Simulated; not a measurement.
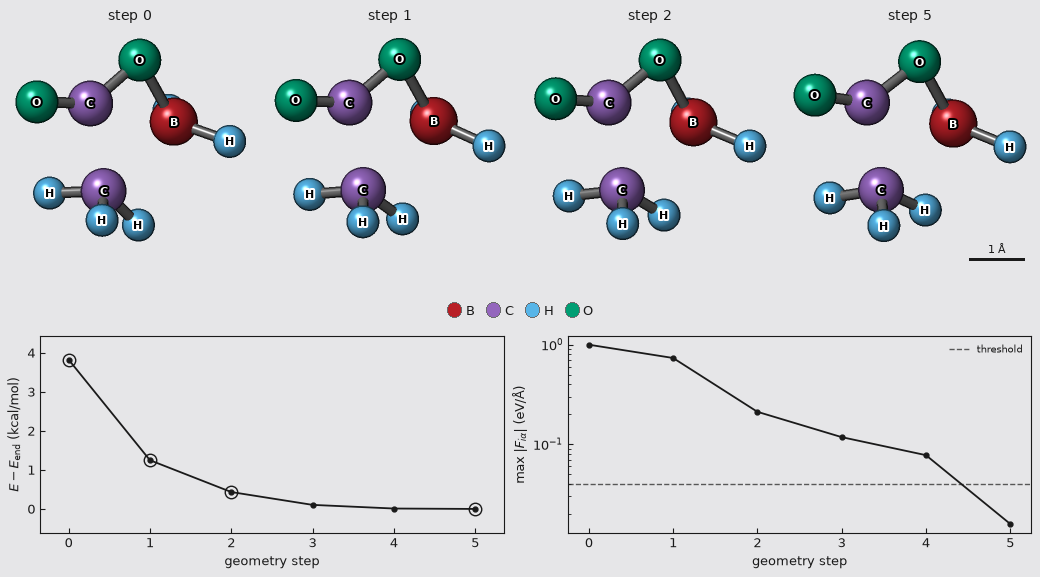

Frames of a constrained relaxation of C₂H₅BO₂, marked on the history of the run. The picture is a ball-and-stick view, seen from a free direction.

The reaction that was planned forms B1–O5, C2–C6 and breaks B1–C2 (atoms numbered from 1 in input order).

Theory: RKS PBE0-D4/def2-SVP. Settings: held fixed: the distance between atoms 1 (B) and 5 (O), the distance between atoms 2 (C) and 6 (C), the distance between atoms 1 (B) and 2 (C), counting from 1; force threshold 0.04 eV/Å; at most 150 steps.

Question: What happens along the run?

Answer: The atom that moves furthest after the best rigid fit is an H atom (0.30 Å). Largest moves by element: H 0.30 Å, O 0.14 Å, C 0.07 Å, B 0.04 Å. Some distances before and after: B–H 2.000 → 1.667 Å, B–H 1.175 → 1.208 Å, C–O 1.244 → 1.273 Å, C–H 1.095 → 1.114 Å. Bond angles that change, for instance: B–O–C 88.4° → 91.9°, H–C–H 109.6° → 111.9°. After 5 geometry steps the energy has fallen by 3.83 kcal/mol. The largest force component left free by the constraints goes from 1 to 0.016 eV/Å. Cost: 16 s on 4 threads of Intel Xeon @ 2.50GHz (shared host). From step 0 to 1: an H atom moves most (0.14 Å), energy −2.58 kcal/mol. From step 1 to 2: an H atom moves most (0.07 Å), energy −0.82 kcal/mol. From step 2 to 5: an H atom moves most (0.09 Å), energy −0.43 kcal/mol.

```tsv
step	E − E(0), kcal/mol	largest force component, eV/Å
0	0.00	0.9959
1	-2.58	0.7326
2	-3.39	0.2115
3	-3.72	0.1178
4	-3.82	0.0777
5	-3.83	0.0159
```
